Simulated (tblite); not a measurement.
CH3CdF (charge +1): energy and gradient calculation

System: CH3CdF, charge +1, multiplicity 2.
Method: IPEA1-xTB, U-SCC (tblite 0.8.0).

The geometry is that of the parent species in another charge or spin state. The geometry comes from this level: PBE0-D4/def2-TZVP.

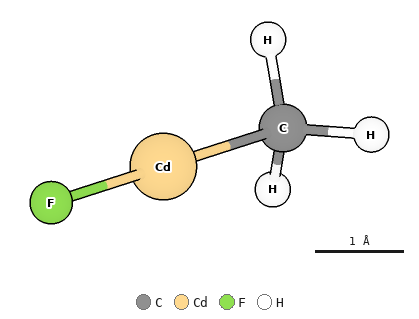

Fig. 1: The input geometry (ball-and-stick view, seen at a tilt). Sticks mark near contacts.

### Results in brief

| quantity | value |
| --- | --- |
| outcome | converged |
| total energy | −9.599979 hartree |
| basis functions | 20 |
| largest force | 3.685 eV/Å |
| hardware | 1 thread of Intel Xeon @ 2.70GHz, 189 GiB of memory available, shared host |
| peak memory | 0.067 GiB |

### Input (job.py)
```python
import json
import numpy as np
from tblite.interface import Calculator

symbols = ["C", "Cd", "F", "H", "H", "H"]
numbers = np.array([6, 48, 9, 1, 1, 1])
positions = np.array([  # bohr
    [-1.086026, 0.981713, -0.538383],
    [1.652754, -1.514993, 0.766851],
    [4.217302, -3.852585, 1.988937],
    [-2.585901, -0.067274, -1.482112],
    [-1.880655, 2.028054, 1.047475],
    [-0.238105, 2.304143, -1.870073],
])

calc = Calculator("IPEA1-xTB", numbers, positions, charge=1, uhf=1)
calc.set("verbosity", 0)
calc.set("accuracy", 0.1)
calc.add("spin-polarization", 1.0)
wfn = calc.singlepoint()

print(f"Energy: {wfn.get('energy') * 2625.4996:.8f} kJ/mol")
eps = np.atleast_2d(wfn.get("orbital-energies")) * 27.211386
occ = np.atleast_2d(wfn.get("orbital-occupations"))
filled = occ.sum(axis=0) if eps.shape[0] == 1 else occ[0]
homo = np.nonzero(filled > 0.5)[0].max()
print("  MO   occupation   energy/eV")
for i in range(max(0, homo - 4), min(eps.shape[1], homo + 5)):
    print(f"{i + 1:4d} {filled[i]:10.4f} {eps[0, i]:12.4f}")
mu = wfn.get("dipole") * 2.541746
print(f"dipole: {np.linalg.norm(mu):.4f} D, components " + " ".join(f"{c:.4f}" for c in mu))
q = wfn.get("charges")
g = wfn.get("gradient")
print("atom     charge      dE/dx        dE/dy        dE/dz   (Eh/bohr)")
for i, s in enumerate(symbols):
    print(f"{s:<2}{i + 1:<3} {q[i]:9.4f} {g[i, 0]:12.7f} {g[i, 1]:12.7f} {g[i, 2]:12.7f}")
print(f"gradient norm {np.linalg.norm(g):.6f} Eh/bohr")
out = {k: np.asarray(wfn.get(k)).tolist() for k in ("energy", "gradient", "charges", "dipole", "orbital-energies", "orbital-occupations")}
out.update(symbols=symbols, positions=(positions * 0.529177210903).tolist())
json.dump(out, open("results.json", "w"))
```

Run as:
```bash
python job.py
```

### Log
```
Energy: -25204.74059157 kJ/mol
  MO   occupation   energy/eV
   4     1.0000     -20.7217
   5     1.0000     -20.3186
   6     1.0000     -19.8032
   7     1.0000     -19.8032
   8     1.0000     -18.8682
   9     0.0000     -13.7182
  10     0.0000     -11.1324
  11     0.0000     -11.1323
  12     0.0000     -10.9363
dipole: 1.0012 D, components -0.6936 0.6117 -0.3835
atom     charge      dE/dx        dE/dy        dE/dz   (Eh/bohr)
C 1      0.0208    0.0499046   -0.0455867    0.0237800
Cd2      0.6740   -0.0404555    0.0368849   -0.0192810
F 3     -0.1514    0.0151211   -0.0137835    0.0072058
H 4      0.1522   -0.0067328    0.0096121   -0.0028835
H 5      0.1522   -0.0077602    0.0066344   -0.0064689
H 6      0.1522   -0.0100772    0.0062389   -0.0023523
gradient norm 0.097014 Eh/bohr
```

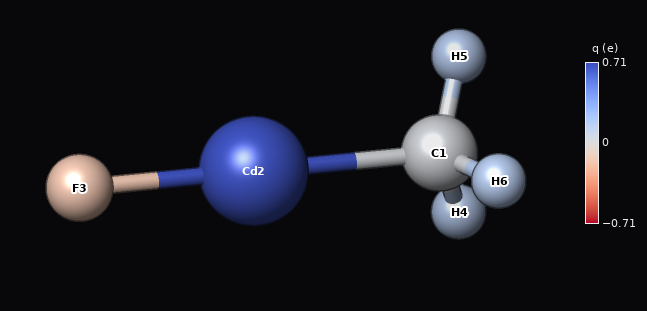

Fig. 2: Mulliken charges, as the colour of each atom (ball-and-stick view, seen at a tilt; atoms are numbered from 1 in the order of the input). By element: C +0.02, Cd +0.67, F −0.15 and H +0.15 e.

Timing: the tblite run behind this (6 atoms in its input) needed 0.24 s on one thread of Intel Xeon at 2.7 GHz. The machine was shared with other jobs, which can slow a run.
